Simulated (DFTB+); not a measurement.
**CH5ClSSi: geometry relaxation (part 1 of 3)**

CH5ClSSi, SMILES SC[SiH2]Cl, computed with GFN1-xTB, R-SCC, dispersion built in (DFTB+ 25.1).

The run did not end well. The geometry comes from this level: GFN2-xTB.

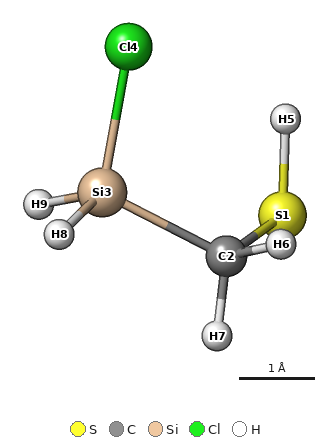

**Figure 1.** The starting structure (ball-and-stick view, seen at a tilt; atoms are numbered from 1 in the order of the input). Bond lengths as drawn: Cl–Si 2.01 Å, C–H 1.09 Å, C–S 1.83 Å, C–Si 1.91 Å, H–S 1.33 Å and H–Si 1.46 Å.

### Input file (dftb_in.hsd)
```
Geometry = xyzFormat {
  <<< "input.xyz"
}

Driver = gDIIS {
  MovedAtoms = 1:-1
  MaxForceComponent = 0.001
  MaxSteps = 100
  AppendGeometries = Yes
}

Hamiltonian = xTB {
  Method = "GFN1-xTB"
}

Analysis = {
  PrintForces = Yes
}

Options = {
  WriteResultsTag = Yes
}

ParserOptions = {
  ParserVersion = 14
}
```

### File input.xyz
```
9

S      0.589540     0.712370    -1.834000
C      0.835520     0.400110    -0.044850
Si    -0.491290    -0.773830     0.663590
Cl    -2.266950     0.172590     0.578070
H     -0.647740     1.195560    -1.736300
H      0.872930     1.366530     0.456150
H      1.825440    -0.045270     0.016640
H     -0.164950    -1.052310     2.058590
H     -0.552490    -1.975760    -0.157890
```

Hardware: 1 thread of Intel Xeon (Emerald Rapids), 128 GiB of memory available, shared host.

Run as:
```bash
dftb+ > run.log
```

### Output
```
|  DFTB+ development version (commit: a23bfb2)

Reading input file 'dftb_in.hsd'
Parser version: 14

--------------------------------------------------------------------------------
WARNING!
-> This driver is deprecated and will be removed in future versions.
Please use the GeometryOptimisation driver instead.
Path: dftbplusinput/Driver/gDIIS
Line: 5-10 (File: dftb_in.hsd)

Processed input in HSD format written to 'dftb_pin.hsd'

Starting initialization...
--------------------------------------------------------------------------------
OpenMP threads:              1
Chosen random seed:          1626947229
Current stacksize:           unlimited
Mode:                        Modified gDIIS relaxation
WARNING!
-> This geometry optimisation method requires force related energies for accurate minimisation.
Self consistent charges:     Yes
SCC-tolerance:                 0.100000E-04
Max. scc iterations:                    100
Shell resolved Hubbard:      Yes
Spin polarisation:           No
Nr. of up electrons:            13.000000
Nr. of down electrons:          13.000000
Periodic boundaries:         No
Electronic solver:           Relatively robust
Mixer:                       Broyden mixer
Mixing parameter:                  0.200000
Nr. of chrg. vec. in memory:            100
Max. SCC-cycles:                        100
Nr. of moved atoms:                       9
Max. nr. of geometry steps:             100
Force tolerance:               0.100000E-02
tblite library version:      0.3.0
-> parametrization:          GFN1-xTB
-> repulsion:                Yes
-> dispersion:               Yes
-> halogen bonding:          Yes
-> electrostatics:           Yes
   -> isotropic:             Yes
   -> anisotropic:           No
   -> third-order:           Yes
Electronic temperature:              0.950045E-03 H      0.258520E-01 eV
Initial charges:             Set automatically (system chrg:   0.000E+00)
Included shells:             S:  s, p, d
                             C:  s, p
                            Si:  s, p, d
                            Cl:  s, p, d
                             H:  s, s2
Extra options:
                             Mulliken analysis
Force type                   original

--------------------------------------------------------------------------------

***  Geometry step: 0

 iSCC Total electronic   Diff electronic      SCC error
    1   -0.14757560E+02    0.00000000E+00    0.10170319E+01
    2   -0.14769318E+02   -0.14757560E+02    0.85133121E+00
    3   -0.14766624E+02   -0.11758329E-01    0.19317544E+00
    4   -0.14773658E+02    0.26946599E-02    0.53514963E-01
    5   -0.14773756E+02   -0.70343310E-02    0.14493926E-01
    6   -0.14773823E+02   -0.97732263E-04    0.59241421E-02
    7   -0.14773826E+02   -0.67137889E-04    0.21744646E-02
    8   -0.14773827E+02   -0.34140898E-05    0.95360259E-03
    9   -0.14773827E+02   -0.16910267E-06    0.24951000E-03
   10   -0.14773827E+02   -0.36779354E-06    0.28243919E-04
   11   -0.14773827E+02   -0.11379367E-07    0.13360861E-04
   12   -0.14773827E+02   -0.50517102E-09    0.95028219E-05

Total Energy:                      -14.6839562787 H         -399.5708 eV
Extrapolated to 0K:                -14.6839562787 H         -399.5708 eV
Total Mermin free energy:          -14.6839562787 H         -399.5708 eV
Force related energy:              -14.6839562787 H         -399.5708 eV

Maximal force component:             0.646040E-02
Averaged force norm:                 0.547049E-02

--------------------------------------------------------------------------------

***  Geometry step: 1

 iSCC Total electronic   Diff electronic      SCC error
    1   -0.14773808E+02    0.00000000E+00    0.39881454E-02
    2   -0.14773810E+02    0.18478861E-04    0.25705000E-02
    3   -0.14773810E+02   -0.14990292E-05    0.12180524E-02
    4   -0.14773810E+02   -0.34677670E-06    0.22692324E-03
    5   -0.14773810E+02   -0.57674784E-07    0.39163461E-04
    6   -0.14773810E+02   -0.56391052E-08    0.19796583E-04
    7   -0.14773810E+02   -0.34904701E-09    0.14877171E-04
    8   -0.14773810E+02   -0.29556801E-10    0.11587487E-05

Total Energy:                      -14.6836279630 H         -399.5618 eV
Extrapolated to 0K:                -14.6836279630 H         -399.5618 eV
Total Mermin free energy:          -14.6836279630 H         -399.5618 eV
Force related energy:              -14.6836279630 H         -399.5618 eV

Maximal force component:             0.887077E-02
Averaged force norm:                 0.735864E-02

--------------------------------------------------------------------------------

***  Geometry step: 2

 iSCC Total electronic   Diff electronic      SCC error
    1   -0.14773343E+02    0.00000000E+00    0.10890939E-01
    2   -0.14773353E+02    0.46752686E-03    0.73945849E-02
    3   -0.14773356E+02   -0.10310146E-04    0.31248828E-02
    4   -0.14773356E+02   -0.24137351E-05    0.66492996E-03
    5   -0.14773356E+02   -0.40272134E-06    0.15992867E-03
    6   -0.14773356E+02   -0.39334386E-07    0.61484510E-04
    7   -0.14773356E+02   -0.34729339E-08    0.37467873E-04
    8   -0.14773356E+02   -0.48994231E-09    0.26261463E-05

Total Energy:                      -14.6842249753 H         -399.5781 eV
Extrapolated to 0K:                -14.6842249753 H         -399.5781 eV
Total Mermin free energy:          -14.6842249753 H         -399.5781 eV
Force related energy:              -14.6842249753 H         -399.5781 eV

Maximal force component:             0.426416E-02
Averaged force norm:                 0.359042E-02

--------------------------------------------------------------------------------

***  Geometry step: 3

 iSCC Total electronic   Diff electronic      SCC error
    1   -0.14775393E+02    0.00000000E+00    0.59412754E-02
    2   -0.14775396E+02   -0.20369399E-02    0.34237635E-02
    3   -0.14775397E+02   -0.34059212E-05    0.20462560E-02
    4   -0.14775397E+02   -0.86738965E-06    0.28586122E-03
    5   -0.14775397E+02   -0.10902146E-06    0.95932685E-04
    6   -0.14775397E+02   -0.13833777E-07    0.49128568E-04
    7   -0.14775397E+02   -0.33425884E-09    0.17236279E-04
    8   -0.14775397E+02   -0.12303758E-09    0.24317081E-05

Total Energy:                      -14.6846443220 H         -399.5895 eV
Extrapolated to 0K:                -14.6846443220 H         -399.5895 eV
Total Mermin free energy:          -14.6846443220 H         -399.5895 eV
Force related energy:              -14.6846443220 H         -399.5895 eV

Maximal force component:             0.404784E-02
Averaged force norm:                 0.299387E-02

--------------------------------------------------------------------------------

***  Geometry step: 4

 iSCC Total electronic   Diff electronic      SCC error
    1   -0.14775680E+02    0.00000000E+00    0.12266370E-02
    2   -0.14775681E+02   -0.28305791E-03    0.68958102E-03
    3   -0.14775681E+02   -0.22381562E-06    0.46917372E-03
    4   -0.14775681E+02   -0.57276177E-07    0.74821797E-04
    5   -0.14775681E+02   -0.45612367E-08    0.14444105E-04
    6   -0.14775681E+02   -0.10818848E-08    0.82699547E-05

Total Energy:                      -14.6847983761 H         -399.5937 eV
Extrapolated to 0K:                -14.6847983761 H         -399.5937 eV
Total Mermin free energy:          -14.6847983761 H         -399.5937 eV
Force related energy:              -14.6847983761 H         -399.5937 eV

Maximal force component:             0.387756E-02
Averaged force norm:                 0.275428E-02

--------------------------------------------------------------------------------

***  Geometry step: 5

 iSCC Total electronic   Diff electronic      SCC error
    1   -0.14776456E+02    0.00000000E+00    0.42555434E-02
    2   -0.14776459E+02   -0.77531275E-03    0.23489330E-02
    3   -0.14776459E+02   -0.24719984E-05    0.13832395E-02
    4   -0.14776459E+02   -0.79818565E-06    0.34477846E-03
    5   -0.14776459E+02   -0.38519484E-07    0.52404131E-04
    6   -0.14776459E+02   -0.12107758E-07    0.36430300E-04
    7   -0.14776459E+02   -0.10828494E-09    0.73331781E-05

Total Energy:                      -14.6852304838 H         -399.6055 eV
Extrapolated to 0K:                -14.6852304838 H         -399.6055 eV
Total Mermin free energy:          -14.6852304838 H         -399.6055 eV
Force related energy:              -14.6852304838 H         -399.6055 eV

Maximal force component:             0.285493E-02
Averaged force norm:                 0.229949E-02

--------------------------------------------------------------------------------

***  Geometry step: 6

 iSCC Total electronic   Diff electronic      SCC error
    1   -0.14776726E+02    0.00000000E+00    0.46638235E-02
    2   -0.14776730E+02   -0.26709363E-03    0.24719586E-02
    3   -0.14776730E+02   -0.30597202E-05    0.81869793E-03
    4   -0.14776730E+02   -0.79348225E-06    0.19319943E-03
    5   -0.14776730E+02   -0.61330173E-07    0.43367497E-04
    6   -0.14776730E+02   -0.28667522E-08    0.21378564E-04
    7   -0.14776730E+02   -0.14197532E-09    0.51451080E-05

Total Energy:                      -14.6854844698 H         -399.6124 eV
Extrapolated to 0K:                -14.6854844698 H         -399.6124 eV
Total Mermin free energy:          -14.6854844698 H         -399.6124 eV
Force related energy:              -14.6854844698 H         -399.6124 eV

Maximal force component:             0.293100E-02
Averaged force norm:                 0.182247E-02

--------------------------------------------------------------------------------

***  Geometry step: 7

 iSCC Total electronic   Diff electronic      SCC error
    1   -0.14776590E+02    0.00000000E+00    0.81680092E-03
    2   -0.14776590E+02    0.14008904E-03    0.56546763E-03
    3   -0.14776590E+02   -0.55893238E-07    0.15719682E-03
    4   -0.14776590E+02   -0.18139945E-07    0.51710411E-04
    5   -0.14776590E+02   -0.18807800E-08    0.12486065E-04
    6   -0.14776590E+02   -0.12245494E-09    0.31174494E-05

Total Energy:                      -14.6854789658 H         -399.6122 eV
Extrapolated to 0K:                -14.6854789658 H         -399.6122 eV
Total Mermin free energy:          -14.6854789658 H         -399.6122 eV
Force related energy:              -14.6854789658 H         -399.6122 eV

Maximal force component:             0.268185E-02
Averaged force norm:                 0.185509E-02

--------------------------------------------------------------------------------

***  Geometry step: 8

 iSCC Total electronic   Diff electronic      SCC error
    1   -0.14776293E+02    0.00000000E+00    0.24555526E-02
    2   -0.14776294E+02    0.29781790E-03    0.12903016E-02
    3   -0.14776294E+02   -0.10691049E-05    0.80680063E-03
    4   -0.14776294E+02   -0.29196791E-06    0.69942787E-04
    5   -0.14776294E+02   -0.22452531E-07    0.18462913E-04
    6   -0.14776294E+02   -0.11146817E-08    0.11418756E-04
    7   -0.14776294E+02   -0.39173997E-10    0.42677029E-05

Total Energy:                      -14.6856078085 H         -399.6157 eV
Extrapolated to 0K:                -14.6856078085 H         -399.6157 eV
Total Mermin free energy:          -14.6856078085 H         -399.6157 eV
Force related energy:              -14.6856078085 H         -399.6157 eV

Maximal force component:             0.260503E-02
Averaged force norm:                 0.167080E-02

--------------------------------------------------------------------------------

***  Geometry step: 9

 iSCC Total electronic   Diff electronic      SCC error
    1   -0.14776135E+02    0.00000000E+00    0.45203893E-03
    2   -0.14776135E+02    0.15912219E-03    0.26211181E-03
    3   -0.14776135E+02   -0.21716334E-07    0.14760545E-03
    4   -0.14776135E+02   -0.70380342E-08    0.29706978E-04
    5   -0.14776135E+02   -0.74477668E-09    0.80957394E-05

Total Energy:                      -14.6856060970 H         -399.6157 eV
Extrapolated to 0K:                -14.6856060970 H         -399.6157 eV
Total Mermin free energy:          -14.6856060970 H         -399.6157 eV
Force related energy:              -14.6856060970 H         -399.6157 eV

Maximal force component:             0.249059E-02
Averaged force norm:                 0.167795E-02

--------------------------------------------------------------------------------

***  Geometry step: 10

 iSCC Total electronic   Diff electronic      SCC error
    1   -0.14775625E+02    0.00000000E+00    0.24996506E-02
    2   -0.14775626E+02    0.51023369E-03    0.14713489E-02
    3   -0.14775626E+02   -0.11691165E-05    0.86614840E-03
    4   -0.14775626E+02   -0.30853685E-06    0.12283053E-03
    5   -0.14775626E+02   -0.23421299E-07    0.47152562E-04
    6   -0.14775626E+02   -0.13972912E-08    0.18629100E-04
    7   -0.14775626E+02   -0.12903634E-09    0.80385919E-05

Total Energy:                      -14.6857545594 H         -399.6197 eV
Extrapolated to 0K:                -14.6857545594 H         -399.6197 eV
Total Mermin free energy:          -14.6857545594 H         -399.6197 eV
Force related energy:              -14.6857545594 H         -399.6197 eV

Maximal force component:             0.252311E-02
Averaged force norm:                 0.160041E-02

--------------------------------------------------------------------------------

***  Geometry step: 11

 iSCC Total electronic   Diff electronic      SCC error
    1   -0.14775996E+02    0.00000000E+00    0.58237551E-03
    2   -0.14775996E+02   -0.37004225E-03    0.41693944E-03
    3   -0.14775996E+02   -0.22346285E-07    0.18006498E-03
    4   -0.14775996E+02   -0.53492144E-08    0.26526871E-04
    5   -0.14775996E+02   -0.17123867E-08    0.12055423E-04
    6   -0.14775996E+02   -0.99925401E-10    0.43794693E-05

Total Energy:                      -14.6857666145 H         -399.6200 eV
Extrapolated to 0K:                -14.6857666145 H         -399.6200 eV
Total Mermin free energy:          -14.6857666145 H         -399.6200 eV
Force related energy:              -14.6857666145 H         -399.6200 eV

Maximal force component:             0.267119E-02
Averaged force norm:                 0.153666E-02

--------------------------------------------------------------------------------

***  Geometry step: 12

 iSCC Total electronic   Diff electronic      SCC error
    1   -0.14776137E+02    0.00000000E+00    0.17137311E-02
    2   -0.14776137E+02   -0.14077916E-03    0.76473022E-03
    3   -0.14776137E+02   -0.42850016E-06    0.40982243E-03
    4   -0.14776137E+02   -0.11556749E-06    0.96032112E-04
    5   -0.14776137E+02   -0.69094614E-08    0.21632606E-04
    6   -0.14776137E+02   -0.60491168E-09    0.87034361E-05
```

Time and hardware: the DFTB+ run behind this (9 atoms in its input) lasted 0.87 s of wall time on one thread of Intel Xeon Platinum 8559C (Emerald Rapids). The machine was shared with other jobs.
